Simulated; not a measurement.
# Calculations on BH$_{4}$OF

### Relaxation

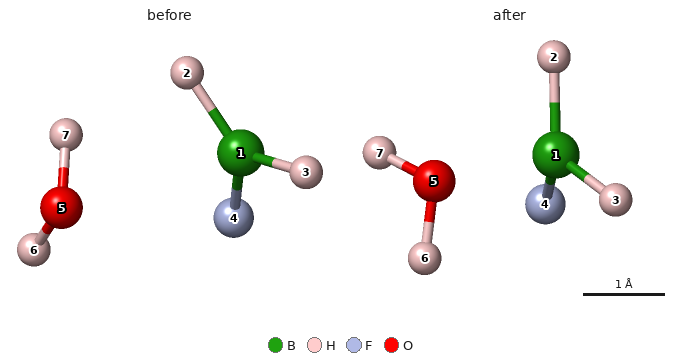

The structure of BH₄OF before (left) and after (right) a relaxation, at one scale.

Style: ball-and-stick. Shown from a free direction.

The run was meant to prepare an end point of a later path (reaction) calculation, from a guessed geometry; whether the relaxed structure still is that end point isn't judged here.

Level of theory: RKS PBE0/def2-SVP.

Input
```yaml
crystal:
  periodic: [false, false, false]
  atoms:
    - { symbol: B, position_ang: [0.054643, 0.322419, -0.035089] }
    - { symbol: H, position_ang: [-0.055161, 0.358021, 1.160821] }
    - { symbol: H, position_ang: [1.099918, 0.476494, -0.61678] }
    - { symbol: F, position_ang: [-1.059697, 0.232, -0.740468] }
    - { symbol: O, position_ang: [0.183304, -2.164189, 0.70862] }
    - { symbol: H, position_ang: [-0.696135, -2.419027, 0.403962] }
    - { symbol: H, position_ang: [-0.005072, -1.493219, 1.403134] }
basis:
  gaussian: { orbitals: def2-SVP }
hamiltonian:
  xc: pbe0
relax:
  f_tol: 0.03
  max_steps: 50
```

Run as
```bash
dft run input.yaml --threads 1 --pin off --max-ram 2048MiB --backend cpu --events-out ev --progress --plain --runs-dir out
```

Q: Summarise the run.

A: H6 moves most after the best rigid fit: 0.78 Å. Largest moves by element: H 0.78 Å, O 0.59 Å, F 0.39 Å, B 0.34 Å. Among the contacts that change: B1–O5 2.599 → 1.710 Å, B1–F4 1.322 → 1.375 Å, B1–H2 1.201 → 1.220 Å, O5–H7 0.984 → 0.968 Å. Bond angles that change, for instance: H2–B1–H3 123.7° → 119.1°, H3–B1–F4 118.8° → 115.3°, H6–O5–H7 103.2° → 106.0°. Over 16 accepted moves (19 points after the start) the energy falls by 10.5 kcal/mol. Largest force component: 0.87 eV/Å at the start, 0.0061 eV/Å at the end. The line search rejected the trial steps at points 1, 9, 15 of the run, counted from 0. The run took 34 s on 1 thread of Arm Neoverse V1 (shared host), peak memory 0.13 GiB.

### Relaxation

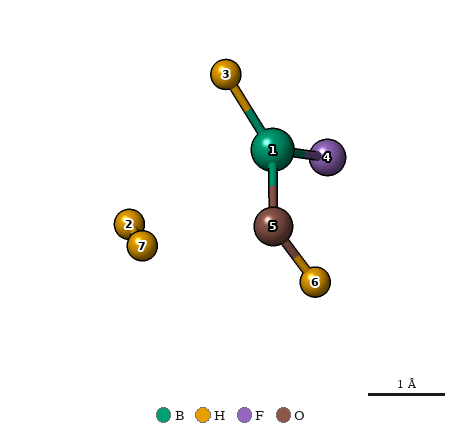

BH4OF, before the relaxation. The picture is a ball-and-stick view, seen at a tilt.

The run was meant to prepare an end point of a later path (reaction) calculation, from a guessed geometry; whether the relaxed structure still is that end point isn't judged here.

Theory: RKS PBE0/def2-SVP.

The input:
```yaml
crystal:
  periodic: [false, false, false]
  atoms:
    - { symbol: B, position_ang: [0.070112, -0.466105, -0.367926] }
    - { symbol: H, position_ang: [-0.098882, 0.115709, 1.951246] }
    - { symbol: H, position_ang: [1.054618, 0.208856, -0.486963] }
    - { symbol: F, position_ang: [-1.129608, 0.043882, -0.627807] }
    - { symbol: O, position_ang: [0.190375, -1.790394, -0.02306] }
    - { symbol: H, position_ang: [-0.664217, -2.237546, 0.01406] }
    - { symbol: H, position_ang: [0.099403, -0.561903, 1.824651] }
basis:
  gaussian: { orbitals: def2-SVP }
hamiltonian:
  xc: pbe0
relax:
  f_tol: 0.03
  max_steps: 50
output:
  orbitals: {}
```

Launched with:
```bash
dft run input.yaml --threads 1 --pin off --max-ram 2048MiB --backend cpu --events-out ev --progress --plain --runs-dir out
```

Where does the relaxation end?

Answer. Over 40 accepted moves (47 points after the start) the energy falls by 20.4 kJ/mol. The largest force component goes from 1.7 to 0.015 eV/Å. The line search rejected the trial steps at points 9, 12, 16, 23, 24, 29, 30 of the run, counted from 0. The forces were under the threshold at step 13 (counted from 0), but the run went on from there. The largest move after the best rigid fit is that of H2, 1.70 Å. By element the largest moves are H 1.70 Å, F 1.61 Å, O 0.86 Å, B 0.68 Å. Among the contacts that change: H2–H7 0.717 → 0.762 Å, B1–O5 1.374 → 1.344 Å.

Step by step:

| step | E − E(0), kJ/mol | largest force component, eV/Å | note |
| --- | --- | --- | --- |
| 0 | 0.00 | 1.7225 |  |
| 1 | -13.32 | 0.5306 |  |
| 2 | -16.28 | 0.4433 |  |
| 3 | -17.96 | 0.2431 |  |
| 4 | -18.22 | 0.1958 |  |
| 5 | -18.37 | 0.0428 |  |
| 6 | -18.43 | 0.1360 |  |
| 7 | -18.47 | 0.0770 |  |
| 8 | -18.53 | 0.0719 |  |
| 9 | -18.42 | 0.3345 | rejected |
| 10 | -18.57 | 0.0787 |  |
| 12 | -16.64 | 0.8010 | rejected |
| 14 | -18.95 | 0.1550 |  |
| 16 | -18.65 | 0.4768 | rejected |
| 18 | -19.41 | 0.0767 |  |
| 20 | -19.56 | 0.1384 |  |
| 22 | -19.80 | 0.0775 |  |
| 24 | -19.14 | 0.5195 | rejected |
| 26 | -19.91 | 0.0673 |  |
| 28 | -19.99 | 0.0658 |  |
| 29 | -19.51 | 0.3749 | rejected |
| 31 | -20.02 | 0.0854 |  |
| 33 | -20.09 | 0.0525 |  |
| 35 | -20.11 | 0.0548 |  |
| 37 | -20.17 | 0.0791 |  |
| 39 | -20.22 | 0.1093 |  |
| 41 | -20.28 | 0.0348 |  |
| 43 | -20.32 | 0.0754 |  |
| 45 | -20.36 | 0.1532 |  |
| 47 | -20.41 | 0.0145 |  |

The structure at the end:

```xyz
7

B     0.0342   -0.4421   -1.0470
H     0.1213   -0.6020    3.4767
H     0.9240    0.3336   -1.2769
F    -0.8397   -0.7534   -2.0010
O    -0.0799   -0.9963    0.1719
H    -0.8284   -1.6025    0.2419
H     0.1904   -0.6247    2.7186
```

After the run, drawn alike:

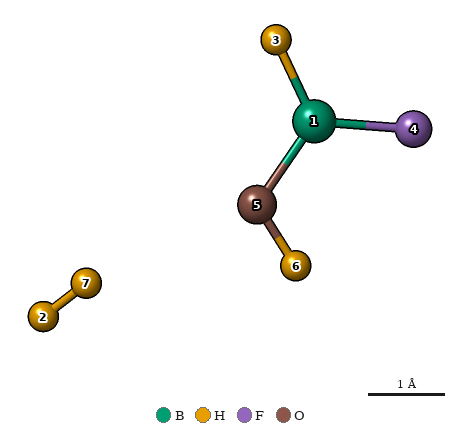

### Path

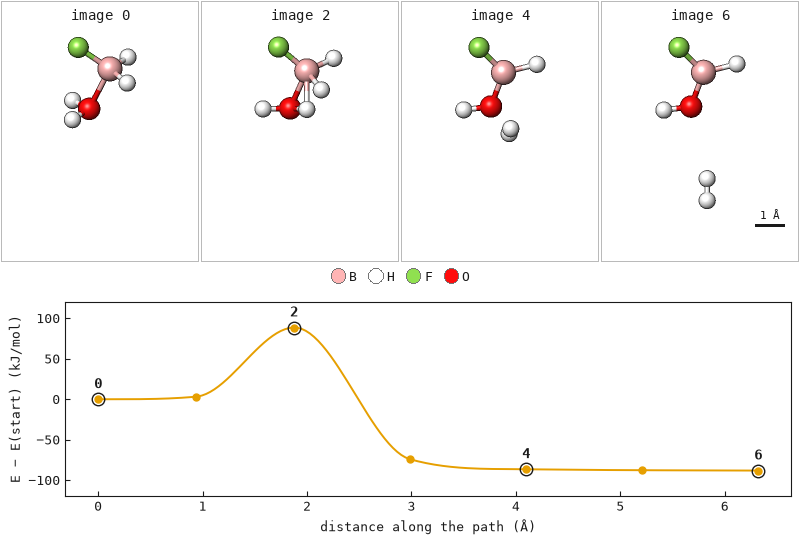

NEB run on BH4OF. Images are numbered from 0 (start) to 6 (end). Style: ball-and-stick. Shown from a free direction.

Computed with RKS PBE0/def2-SVP.

Input file:
```yaml
crystal:
  periodic: [false, false, false]
  atoms:
    - { symbol: B, position_ang: [0.038436, 0.026641, 0.123992] }
    - { symbol: H, position_ang: [0.204189, 0.666197, 1.149022] }
    - { symbol: H, position_ang: [0.920274, 0.018733, -0.718285] }
    - { symbol: F, position_ang: [-1.245217, 0.030964, -0.369974] }
    - { symbol: O, position_ang: [0.170455, -1.56746, 0.728265] }
    - { symbol: H, position_ang: [-0.026752, -2.170221, -0.003624] }
    - { symbol: H, position_ang: [-0.539586, -1.692355, 1.374806] }
basis:
  gaussian: { orbitals: def2-SVP }
hamiltonian:
  xc: pbe0
neb:
  order_check: false
  images: 5
  f_tol: 0.05
  max_iterations: 60
  final_atoms:
    - { symbol: B, position_ang: [-0.06055449, -0.31611507, -1.02391948] }
    - { symbol: H, position_ang: [0.29338833, -0.86184094, 3.45645594] }
    - { symbol: H, position_ang: [0.75542687, 0.54394509, -1.22617577] }
    - { symbol: F, position_ang: [-0.96164229, -0.61061129, -1.95779194] }
    - { symbol: O, position_ang: [-0.06455588, -0.9815556, 0.14350095] }
    - { symbol: H, position_ang: [-0.7612932, -1.6482809, 0.19517323] }
    - { symbol: H, position_ang: [0.32102965, -0.8130423, 2.69695907] }
  initial_path:
    images:
      - { positions_ang: [[0.038436, 0.026641, 0.123992], [0.204189, 0.666197, 1.149022], [0.920274, 0.018733, -0.718285], [-1.245217, 0.030964, -0.369974], [0.170455, -1.56746, 0.728265], [-0.026752, -2.170221, -0.003624], [-0.539586, -1.692355, 1.374806]] }
      - { positions_ang: [[0.00904151, 0.01802608, 0.08101149], [0.11976992, 0.4481735, 1.27768421], [0.93940939, 0.0366421, -0.67917205], [-1.22681854, -0.00882737, -0.46791873], [0.16078129, -1.58053893, 0.66751265], [-0.13807015, -2.19166318, -0.0242053], [-0.34231441, -1.40931319, 1.42928972]] }
      - { positions_ang: [[-0.02035299, 0.00941116, 0.03803098], [0.03535084, 0.23015001, 1.40634642], [0.95854478, 0.05455119, -0.64005909], [-1.20842008, -0.04861875, -0.56586346], [0.15110758, -1.59361787, 0.6067603], [-0.2493883, -2.21310536, -0.04478659], [-0.14504282, -1.12627138, 1.48377345]] }
      - { positions_ang: [[-0.04974748, 0.00079624, -0.00494954], [-0.04906824, 0.01212651, 1.53500863], [0.97768016, 0.07246029, -0.60094614], [-1.19002162, -0.08841012, -0.66380818], [0.14143387, -1.6066968, 0.54600795], [-0.36070645, -2.23454754, -0.06536789], [0.05222877, -0.84322957, 1.53825717]] }
      - { positions_ang: [[-0.05334982, -0.10484087, -0.34460618], [0.06508395, -0.27919597, 2.17549107], [0.90359573, 0.22962189, -0.80935602], [-1.11389518, -0.26247718, -1.0951361], [0.07277062, -1.3983164, 0.41183895], [-0.49423537, -2.03912532, 0.02147915], [0.14182906, -0.83316715, 1.92449114]] }
      - { positions_ang: [[-0.05695215, -0.21047797, -0.68426283], [0.17923614, -0.57051846, 2.8159735], [0.8295113, 0.38678349, -1.01776589], [-1.03776873, -0.43654423, -1.52646402], [0.00410737, -1.189936, 0.27766995], [-0.62776429, -1.84370311, 0.10832619], [0.23142936, -0.82310472, 2.3107251]] }
      - { positions_ang: [[-0.06055449, -0.31611507, -1.02391948], [0.29338833, -0.86184094, 3.45645594], [0.75542687, 0.54394509, -1.22617577], [-0.96164229, -0.61061129, -1.95779194], [-0.06455588, -0.9815556, 0.14350095], [-0.7612932, -1.6482809, 0.19517323], [0.32102965, -0.8130423, 2.69695907]] }
```

Launched with:
```bash
dft run input.yaml --threads 1 --pin off --max-ram 2048MiB --backend cpu --events-out ev --progress --plain --runs-dir out
```

### Describe the mechanism and the energy profile.

Breaking: B–H (1.22 → 4.53 Å), H–O (0.97 → 2.59 Å). Forming: H–H (2.48 → 0.76 Å). The highest point, image 2, lies 88.6 kJ/mol above the start and 176.7 kJ/mol above the end; the end is at −88.1 kJ/mol relative to the start. The band converged in 23 iterations. The largest component of the band force went from 13 to 0.026 eV/Å. The climbing image converged on the top of the path. Its vibrational analysis gives one imaginary mode (1372i cm⁻¹), as a transition state must have.
